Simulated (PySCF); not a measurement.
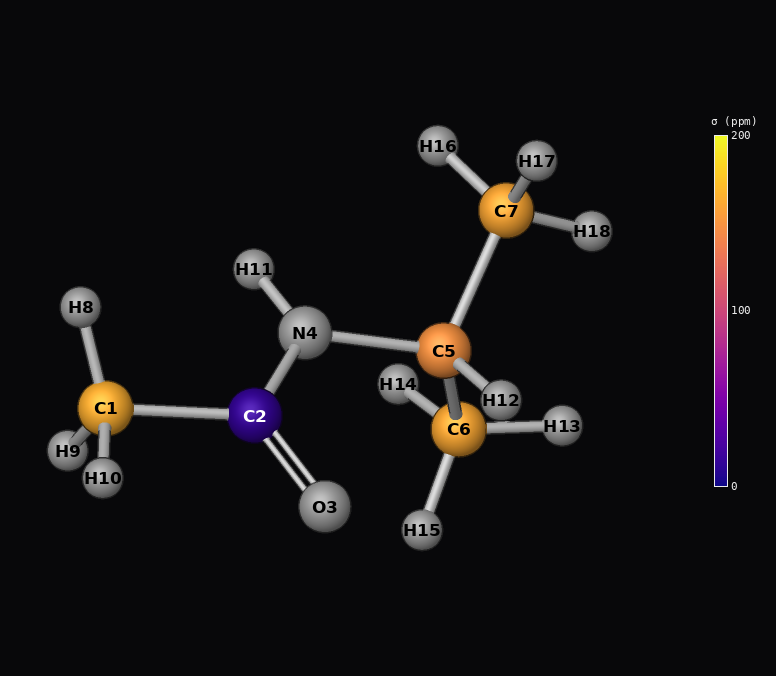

Atoms are coloured by their isotropic NMR shieldings (C only, the others grey). Geometry: a frame of a GFN2-xTB molecular-dynamics simulation, not a minimum. Properties computed with GIAO PBE0/pcSseg-1 NMR shielding, non-relativistic, gas phase (PySCF 2.14.0).

Question: Which C atom is the most shielded (lowest chemical shift)?

Answer: C1 (164.5 ppm).

Question: Which C atom is the least shielded (highest chemical shift)?

Answer: C2 (14.7 ppm).

Question: How wide is the range of C shifts?

Answer: 149.8 ppm.

Give the isotropic NMR shieldings of the C atoms atom by atom.

```csv
atom,σ (ppm)
C1,164.5
C2,14.7
C5,149.0
C6,161.7
C7,160.2
```

Cost: the PBE0/pcSseg-1 NMR shielding run behind this (18 atoms in its input) took 77 s (wall time) on one thread (processor not recorded).
